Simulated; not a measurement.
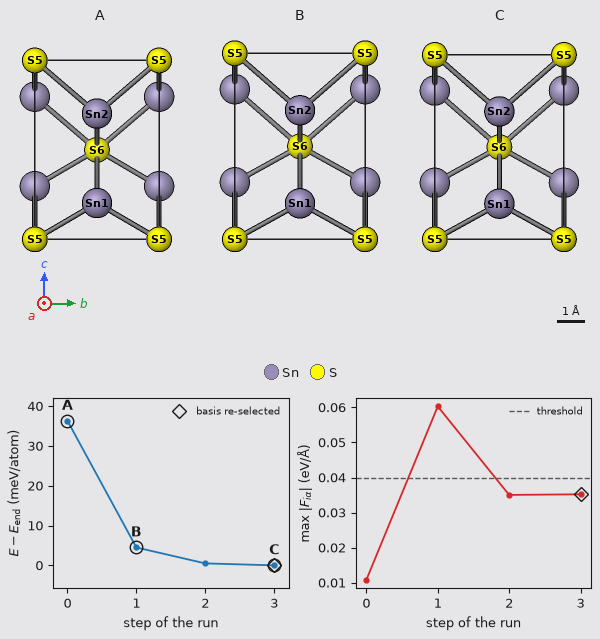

Frames of a relaxation of solid Sn₂S (built on the tetragonal zirconia_137 type) (coarse preliminary run), marked on the history of the run. Style: ball-and-stick. Shown: the cell of the calculation, along the a axis.

Case: anti-tetragonal zirconia type (P4_2/nmc, No. 137).

All numbers below come from DFT PBE, scalar-relativistic, plane waves, PAW. (plane-wave cutoff 420 eV; k-point mesh 4 × 4 × 4; occupations gaussian; smearing width 0.1 eV; no spin polarisation; cell and atoms relaxed; force threshold 0.04 eV/Å; at most 70 steps)

> What happens along the run?

The largest moves relative to the cell, 0.068 Å, are those of Sn atoms. S stays in place. Cell: a = b 4.756 → 4.939 Å (+3.9 %), c 6.846 → 7.058 Å (+3.1 %). Volume +11.2 %. Some distances before and after: S–Sn 3.129 → 3.284 Å, S–Sn 2.754 → 2.822 Å. Among the angles between lasting bonds that change: S–Sn–S 119.4° → 122.1°, Sn–S–Sn 119.4° → 122.1°. The space group stays P4_2/nmc (No. 137). Over 2 accepted moves (3 points after the start) the energy falls by 36.3 meV per atom. The largest force component goes from 0.011 to 0.035 eV/Å. Pressure: 4.60 GPa at the start and −0.25 GPa at the end. At 1 point the geometry stayed and the basis and grid were re-selected for the new cell (energy shift of 0.5 meV per atom at most each time). Energy changes below include the shifts from bases selected anew. From step 0 to 1: Sn atoms move most (0.07 Å), volume +14.3 %, energy −31.8 meV per atom. From step 1 to 3: volume −2.7 %, energy −4.5 meV per atom.

```
step  E − E(0), meV/atom  largest force component, eV/Å  pressure, GPa  volume, Å³/atom                      note
   0                0.00                         0.0108           4.60           25.808                          
   1              -31.81                         0.0603          -1.26           29.506                          
   2              -35.80                         0.0350          -0.24           28.700                          
   3              -36.29                         0.0352          -0.25           28.700  same geometry, new basis
```

Cost: the PBE cell relaxation behind this (6 atoms in its input) took 41 s of wall time on one thread of Intel Xeon Platinum 8488C (Sapphire Rapids), with a peak memory of 0.48 GiB. The command was `dft run input.yaml --threads 1 --pin off --max-ram 2560MiB --backend cpu --events-out ev --progress --plain --runs-dir out`. The host was shared, so the time is rough. The program was a development build.
